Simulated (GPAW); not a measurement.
# Fe chain with a Mg atom bridging one bond: current against bias, fitted and tested on a withheld row

System: Fe chain with a Mg atom bridging one bond, 12 Fe and 1 Mg in the cell. Cell as run: a = 9.000, b = 9.000, c = 27.320 Å, angles 90.0, 90.0, 90.0°, 13 atoms. From the study “Geometry or basis: what sets the conductance of a Fe chain with a Mg atom bridging one bond”.

Method: GPAW LCAO, PAW setups; relaxation of the junction within the symmetry of its start, lead ends held; GPAW LCAO, PAW setups; Landauer transmission from Green's functions with principal layers (ASE), zero bias (GPAW 26.7.0). Settings shared by all rows: DZP basis, PBE, grid spacing 0.18 Å, smearing width 0.1 eV, energies (-2, 2, 0.025) eV, broadening 0.0001 eV, 1×1×3 SCF mesh, 17 k-points along the leads, period 6.78 Å, temperature 300 K, collinear spin, starting moments on Fe, summing to 36 μB. The leads kept an estimated spacing and the cell its length, so the junction may be under some tension or compression. The geometry comes from the orbital basis, which tends to overbind, and kept the symmetry of the start, so a structure of lower symmetry may lie lower. The currents use the zero-bias T(E) throughout, which holds only while the bias is small against the distance to the nearest feature. One magnetic start was tried; another order may lie lower.

Current through one cell, from the zero-bias transmission. not self-consistent under bias; the bias window is split evenly.

Results; the value marked ? is withheld:

| bias (V) | current (μA) |
| --- | --- |
| 0.1 | 14.6 |
| 0.2 | 29.4 |
| 0.5 | 72.2 |
| 1 | 140.7 |
| 1.5 | ? |
| 2 | 266.7 |

**Question.** Choose a law, fit it, and give the withheld current (bias = 1.5 V).

**Law.** With a transmission fixed at zero bias and a window split evenly, the current is odd in the bias: the first term is the conductance and the next ones follow the change of the transmission across the window. In symbols, I = c1 V + c3 V³ + c5 V⁵, with current in μA.

**Fit.** Least squares on 5 rows gives c1 = 146.14, c3 = -6.2092 and c5 = 0.75292.

| bias (V) | computed | fit | computed − fit |
| --- | --- | --- | --- |
| 0.1 | 14.6 | 14.61 | -0.01 |
| 0.2 | 29.4 | 29.18 | 0.22 |
| 0.5 | 72.2 | 72.32 | -0.12 |
| 1 | 140.7 | 140.68 | 0.02 |
| 2 | 266.7 | 266.70 | 0.00 |

In this fit the linear term is a conductance of 1.89 G₀ (G₀ = 77.48 μS).

**Prediction.** At bias = 1.5 V the law predicts 203.97 μA. The computed value is 207.6 μA, 3.63 above the prediction (1.8 % of it). The row lies between fitted rows, so this is an interpolation. The miss is 32 times the rms residual of the fit, 0.11.

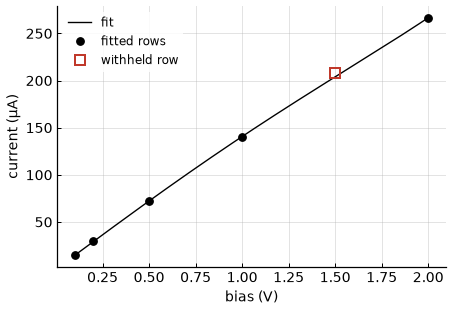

The rows, the fitted law and the withheld row.

The run (GPAW, transmission, PBE, LCAO, spin-polarised, MgFe12, 13 atoms, k-mesh 1×1×3, basis dzp, transverse mesh 1×1) took 6.2 min on 1 thread of Arm Neoverse V1, shared host.

[Hosts, paths, dates, database ids (printed as entryN), source tags and the programs' standing remarks are cut or masked in the printed files.]
